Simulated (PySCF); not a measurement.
# PdF₄ (-2): ligand-field states, spin distribution

What do calculations give for the ligand-field states, spin distribution of PdF₄ (-2)?

Computed with PySCF 2.14.0 and routines of our own; the level stands in each step. Atoms count from 0.

### Step 1. The starting structure

5 atoms, charge -2, states of the metal's open shell are computed; geometry from: model start, shaken.

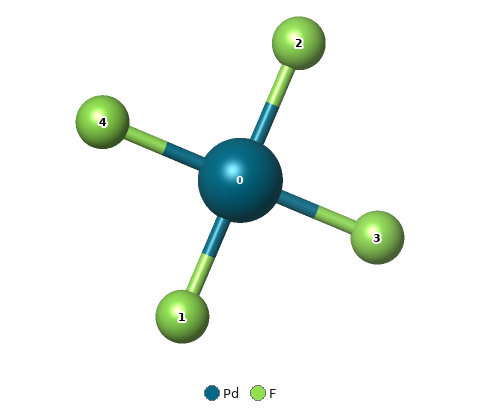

The starting geometry (palladium blue, fluorine green); sticks join atoms by distance alone.

### Step 2. Optimising the geometry at PBE0-D3(BJ)/def2-TZVP

Job settings and geometry (Å):

```
{"job": {"xc": "PBE0", "basis": "def2-TZVP", "d3": "d3bj", "grid": 1, "maxiter": 45, "solvent": "water", "kind": "geom"}, "charge": -2, "metal": "Pd", "open_shell": "d8"}
Pd     0.000020     0.004480    -0.004110
F      2.026640    -0.006820    -0.014870
F     -2.039100     0.020100    -0.007380
F     -0.009310     2.047350     0.005350
F      0.001580    -2.053960    -0.000440
```

Launch:

```sh
$ OMP_NUM_THREADS=1 python lf_run.py task.json out
```

The driver reads the jobs from task.json and runs them one after another.

What it wrote:

```text
step   0  E = -527.43293652  max force = 0.020694
step   1  E = -527.43836430  max force = 0.001355
step   2  E = -527.43824290  max force = 0.002192
step   3  E = -527.43842469  max force = 0.000411
step   4  E = -527.43843417  max force = 0.000109
optimisation converged
```

It took 71 s on 1 thread of Arm Neoverse V1, shared host; peak memory 0.91 GiB.

Step by step: (the energy doesn't fall at every step)

```csv
step,energy from step 0 (eV),largest force component (eV/Å)
0,0.0000,1.0641
1,-0.1477,0.0697
2,-0.1444,0.1127
3,-0.1493,0.0211
4,-0.1496,0.0056
```

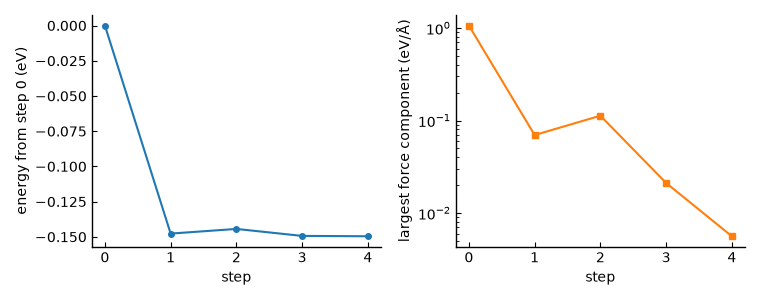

Energy and force, step by step.

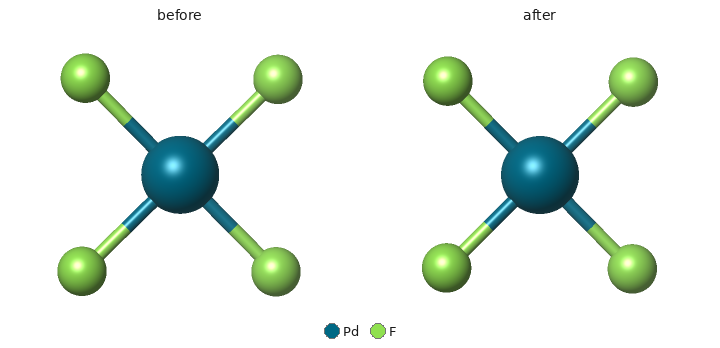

Before and after, at one scale.

Close pairs (by a distance rule), those that changed most:

```csv
bond,before (Å),after (Å),change (Å)
Pd0–F4,2.058,1.970,-0.089
Pd0–F3,2.043,1.969,-0.073
Pd0–F2,2.039,1.970,-0.070
Pd0–F1,2.027,1.969,-0.057
```

The next job starts from the end point, and lists it.

```csv
at the end point,value
point group (found at 0.08 Å tolerance),D4h
"rotational constants (GHz, main isotopes)","3.430, 3.428, 1.714"
```

### Step 3. Ligand-field states: state-averaged CASSCF in water

Job settings and geometry (Å):

```
{"job": {"kind": "lf", "basis": {"metal": "x2c-TZVPall", "ligand": "x2c-SVPall"}, "nevpt": true, "solvent": "water"}, "charge": -2, "metal": "Pd", "open_shell": "d8"}
Pd     0.000000     0.000000     0.000000
F      1.969513    -0.000000    -0.000000
F     -1.969513     0.000000     0.000000
F     -0.000000     1.969513     0.000000
F      0.000000    -1.969513    -0.000000
```

With the program's defaults for keys left out, this is: state-averaged CASSCF of the metal d shell, SC-NEVPT2 on the averaged canonical orbitals, state-interaction spin-orbit coupling.

What it wrote:

```text
basis functions 119, electrons 84, active (8e, 5o)
stage 1: DIIS on the effective Fock matrix, level shift 0.30
cycle   1  E = -5435.9058253838  dE = -5.436e+03  max|g| = 3.122e+00
cycle   2  E = -5439.1102279309  dE = -3.204e+00  max|g| = 1.595e+00
cycle   3  E = -5440.4301165677  dE = -1.320e+00  max|g| = 1.068e+00
cycle   4  E = -5440.7720025405  dE = -3.419e-01  max|g| = 2.062e-01
cycle   5  E = -5440.7908207256  dE = -1.882e-02  max|g| = 3.685e-02
cycle   6  E = -5440.7920652527  dE = -1.245e-03  max|g| = 1.516e-02
cycle   7  E = -5440.7922113717  dE = -1.461e-04  max|g| = 4.381e-03
cycle   8  E = -5440.7922703564  dE = -5.898e-05  max|g| = 2.522e-03
cycle   9  E = -5440.7923006421  dE = -3.029e-05  max|g| = 1.565e-03
cycle  10  E = -5440.7923034118  dE = -2.770e-06  max|g| = 7.614e-04
cycle  11  E = -5440.7923041901  dE = -7.783e-07  max|g| = 3.507e-04
cycle  12  E = -5440.7923043582  dE = -1.681e-07  max|g| = 1.791e-04
cycle  13  E = -5440.7923044424  dE = -8.426e-08  max|g| = 9.247e-05
cycle  14  E = -5440.7923044607  dE = -1.827e-08  max|g| = 4.900e-05
cycle  15  E = -5440.7923044679  dE = -7.145e-09  max|g| = 3.353e-05
cycle  16  E = -5440.7923044719  dE = -4.073e-09  max|g| = 2.071e-05
cycle  17  E = -5440.7923044731  dE = -1.131e-09  max|g| = 1.488e-05
cycle  18  E = -5440.7923044736  dE = -4.993e-10  max|g| = 1.149e-05
cycle  19  E = -5440.7923044739  dE = -3.120e-10  max|g| = 7.902e-06
converged average energy = -5440.7923044739

 mult deg   label        CASSCF/cm-1   NEVPT2/cm-1
   1   1   1A1g                0.0           0.0
   3   2   3Eg              9031.7       15207.1
   3   1   3A2g            10558.1       15227.1
   3   1   3B1g             8775.1       16242.5
   1   1   1A2g            18277.2       22048.0
   1   2   1Eg             21169.3       25518.6
   1   1   1B1g            20253.8       25835.7
   3   2   3Eg             28411.6       38051.5
   3   1   3B2g            28883.8       39498.5
   3   1   3A2g            36624.5       45547.1
   1   1   1A1g            38332.4       45898.7
   1   1   1B2g            39326.6       48355.0
   1   2   1Eg             42400.1       50002.2
   3   2   3Eg             44400.6       52954.8
   1   1   1B1g            48478.7       56193.3
   1   1   1B2g            49510.9       57342.6
   1   2   1Eg             51771.4       60364.9
   1   1   1A1g            52492.5       61235.3
   1   1   1A1g            71673.4       75790.8

spin-orbit levels / cm-1
      0.00  x1  1A1g 0.98
  13770.81  x1  3Eg 0.69 3A2g 0.30
  14248.90  x2  3Eg 0.58 3A2g 0.25 3B1g 0.17
  14331.31  x1  3Eg 0.98
  14677.44  x1  3Eg 0.51 3B1g 0.48
  15706.92  x2  3A2g 0.65 3B1g 0.28 3Eg 0.06
  16173.77  x1  3Eg 0.97
  16419.95  x1  3A2g 0.68 3Eg 0.29
  17321.39  x2  3B1g 0.52 3Eg 0.36 3A2g 0.10
  18245.84  x1  3B1g 0.51 3Eg 0.48
  22529.79  x1  1A2g 0.98
  25902.13  x2  1Eg 0.96
  26233.37  x1  1B1g 0.96
  37332.07  x1  3Eg 0.64 3B2g 0.35
  37620.08  x2  3Eg 0.70 3B2g 0.28
  37662.15  x1  3Eg 0.94
  38124.73  x1  3Eg 0.99
  38746.77  x1  3Eg 0.98
  40603.98  x2  3B2g 0.70 3Eg 0.27
  41459.72  x1  3B2g 0.63 3Eg 0.35
  45752.47  x2  3A2g 0.93 1Eg 0.04
  45886.29  x1  3A2g 0.89 1A1g 0.08
  46580.30  x1  1A1g 0.89 3A2g 0.06 3Eg 0.03
  48000.66  x1  1B2g 0.81 3Eg 0.18
  50746.94  x2  1Eg 0.94 3A2g 0.04
  52386.90  x1  3Eg 0.92 1B1g 0.07
  53399.61  x1  3Eg 0.78 1B2g 0.17 1B2g 0.04
  53427.84  x2  3Eg 0.97
  53782.67  x1  3Eg 0.95
  53998.62  x1  3Eg 1.00
```

Run time: 7.5 s. Hardware: 1 thread of Arm Neoverse V1, shared host; peak memory 0.51 GiB.

Warnings kept with the result: strongly covalent, metal-shell active space is small for this complex.

In short:

```csv
quantity,value
spin-orbit constant ζ,1425 cm⁻¹
```

Powder susceptibility:

```csv
T (K),χT (cm³ K/mol),μ(eff)
2,0.000,0.03
5,0.000,0.05
10,0.001,0.07
20,0.001,0.10
30,0.002,0.12
50,0.003,0.16
75,0.005,0.20
100,0.006,0.23
150,0.010,0.28
200,0.013,0.32
250,0.016,0.36
300,0.019,0.39
```

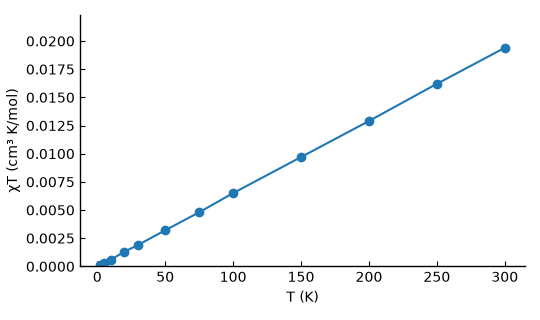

χT against temperature.

Orbitals, density, ELF and potential are computed afterwards from the orbital file.

In these pictures sticks join atoms by distance alone, so bonds to metals can be missing or extra.

### Step 4. Spin distribution: unrestricted DFT, spin states

Job settings and geometry (Å):

```
{"job": {"kind": "spin", "xc": "BP86"}, "charge": -2, "metal": "Pd", "open_shell": "d8"}
Pd     0.000000     0.000000     0.000000
F      1.969513    -0.000000    -0.000000
F     -1.969513     0.000000     0.000000
F     -0.000000     1.969513     0.000000
F      0.000000    -1.969513    -0.000000
```

Method: unrestricted DFT energies of the spin multiplicities at one geometry, beside CASSCF and NEVPT2 of the metal shell.

What it wrote:

```text
multiplicity 3
final grid: 60824 points
cycle   1  E = -5445.6529669042  dE = -1.023e-02  |g| = 5.382e-01  |ddm| = 8.719e-01
cycle   2  E = -5443.7804853989  dE =  1.872e+00  |g| = 2.286e+00  |ddm| = 2.134e+00
cycle   3  E = -5445.7248699295  dE = -1.944e+00  |g| = 3.156e-01  |ddm| = 1.929e+00
cycle   4  E = -5445.7556074208  dE = -3.074e-02  |g| = 7.935e-02  |ddm| = 2.405e-01
cycle   5  E = -5445.7571473136  dE = -1.540e-03  |g| = 1.712e-02  |ddm| = 3.879e-02
cycle   6  E = -5445.7572577585  dE = -1.104e-04  |g| = 9.716e-04  |ddm| = 1.222e-02
cycle   7  E = -5445.7572581460  dE = -3.874e-07  |g| = 1.705e-04  |ddm| = 9.966e-04
converged SCF energy = -5445.7572581460
multiplicity 1
final grid: 60824 points
cycle   1  E = -5445.7510005958  dE = -4.332e-02  |g| = 4.657e-01  |ddm| = 8.048e-01
cycle   2  E = -5444.9156204511  dE =  8.354e-01  |g| = 1.682e+00  |ddm| = 1.436e+00
cycle   3  E = -5445.8213302543  dE = -9.057e-01  |g| = 1.486e-01  |ddm| = 1.168e+00
cycle   4  E = -5445.8274317531  dE = -6.101e-03  |g| = 7.224e-02  |ddm| = 1.232e-01
cycle   5  E = -5445.8289424886  dE = -1.511e-03  |g| = 2.207e-03  |ddm| = 4.393e-02
cycle   6  E = -5445.8289436533  dE = -1.165e-06  |g| = 7.254e-04  |ddm| = 1.631e-03
cycle   7  E = -5445.8289438372  dE = -1.839e-07  |g| = 7.326e-05  |ddm| = 5.250e-04
converged SCF energy = -5445.8289438372
```

Wall time 8.2 s (1 thread of Arm Neoverse V1, shared host); peak memory 0.51 GiB.

### Step 5. Spin distribution: unrestricted DFT, spin states

Settings changed since step 4:

```diff
@@ -1,2 +1,2 @@
-{"job": {"kind": "spin", "xc": "BP86"}, "charge": -2, "metal": "Pd", "open_shell": "d8"}
+{"job": {"kind": "spin", "xc": "TPSSh"}, "charge": -2, "metal": "Pd", "open_shell": "d8"}
 Pd     0.000000     0.000000     0.000000
```

Level: unrestricted DFT energies of the spin multiplicities at one geometry, beside CASSCF and NEVPT2 of the metal shell.

What it wrote:

```text
multiplicity 3
final grid: 60824 points
cycle   1  E = -5444.6156027096  dE = -5.451e-02  |g| = 2.741e-01  |ddm| = 6.249e-01
cycle   2  E = -5444.4888854850  dE =  1.267e-01  |g| = 7.076e-01  |ddm| = 6.126e-01
cycle   3  E = -5444.6414297782  dE = -1.525e-01  |g| = 5.411e-02  |ddm| = 4.028e-01
cycle   4  E = -5444.6422212121  dE = -7.914e-04  |g| = 2.236e-02  |ddm| = 4.349e-02
cycle   5  E = -5444.6423609021  dE = -1.397e-04  |g| = 3.817e-03  |ddm| = 1.498e-02
cycle   6  E = -5444.6423677786  dE = -6.876e-06  |g| = 4.712e-04  |ddm| = 4.575e-03
cycle   7  E = -5444.6423679387  dE = -1.601e-07  |g| = 6.239e-05  |ddm| = 7.572e-04
converged SCF energy = -5444.6423679387
multiplicity 1
final grid: 60824 points
cycle   1  E = -5444.6913788736  dE = -6.395e-02  |g| = 2.559e-01  |ddm| = 5.947e-01
cycle   2  E = -5444.5551086529  dE =  1.363e-01  |g| = 7.327e-01  |ddm| = 5.985e-01
cycle   3  E = -5444.7139593883  dE = -1.589e-01  |g| = 5.499e-02  |ddm| = 3.985e-01
cycle   4  E = -5444.7149537402  dE = -9.944e-04  |g| = 1.704e-02  |ddm| = 4.073e-02
cycle   5  E = -5444.7150352437  dE = -8.150e-05  |g| = 1.167e-03  |ddm| = 1.053e-02
cycle   6  E = -5444.7150359921  dE = -7.484e-07  |g| = 3.582e-04  |ddm| = 1.700e-03
converged SCF energy = -5444.7150359921
```

It took 14 s on 1 thread of Arm Neoverse V1, shared host; peak memory 0.51 GiB.

### Step 6. Spin distribution: unrestricted DFT, spin states

Job settings and geometry (Å):

```
{"job": {"kind": "spin", "xc": "B3LYP"}, "charge": -2, "metal": "Pd", "open_shell": "d8"}
Pd     0.000000     0.000000     0.000000
F      1.969513    -0.000000    -0.000000
F     -1.969513     0.000000     0.000000
F     -0.000000     1.969513     0.000000
F      0.000000    -1.969513    -0.000000
```

With the program's defaults for keys left out, this is: unrestricted DFT energies of the spin multiplicities at one geometry, beside CASSCF and NEVPT2 of the metal shell.

What it wrote:

```text
multiplicity 3
final grid: 60824 points
cycle   1  E = -5444.6303983005  dE = -6.978e-02  |g| = 1.611e-01  |ddm| = 5.522e-01
cycle   2  E = -5444.6050029368  dE =  2.540e-02  |g| = 3.377e-01  |ddm| = 3.191e-01
cycle   3  E = -5444.6393168007  dE = -3.431e-02  |g| = 2.416e-02  |ddm| = 1.909e-01
cycle   4  E = -5444.6394026255  dE = -8.582e-05  |g| = 1.063e-02  |ddm| = 1.786e-02
cycle   5  E = -5444.6394366821  dE = -3.406e-05  |g| = 4.852e-03  |ddm| = 8.399e-03
cycle   6  E = -5444.6394465067  dE = -9.825e-06  |g| = 4.329e-04  |ddm| = 5.734e-03
cycle   7  E = -5444.6394466578  dE = -1.511e-07  |g| = 7.170e-05  |ddm| = 7.463e-04
converged SCF energy = -5444.6394466578
multiplicity 1
final grid: 60824 points
cycle   1  E = -5444.7016037577  dE = -7.729e-02  |g| = 1.534e-01  |ddm| = 5.339e-01
cycle   2  E = -5444.6711007420  dE =  3.050e-02  |g| = 3.680e-01  |ddm| = 3.247e-01
cycle   3  E = -5444.7098374112  dE = -3.874e-02  |g| = 2.277e-02  |ddm| = 1.915e-01
cycle   4  E = -5444.7100083890  dE = -1.710e-04  |g| = 3.310e-03  |ddm| = 1.719e-02
cycle   5  E = -5444.7100130050  dE = -4.616e-06  |g| = 2.004e-03  |ddm| = 4.856e-03
cycle   6  E = -5444.7100141905  dE = -1.185e-06  |g| = 2.325e-04  |ddm| = 1.236e-03
cycle   7  E = -5444.7100142173  dE = -2.685e-08  |g| = 4.222e-05  |ddm| = 2.620e-04
converged SCF energy = -5444.7100142173
```

Run time: 10 s. Hardware: 1 thread of Arm Neoverse V1, shared host; peak memory 0.51 GiB.

(Continued in part 2 of 2.)
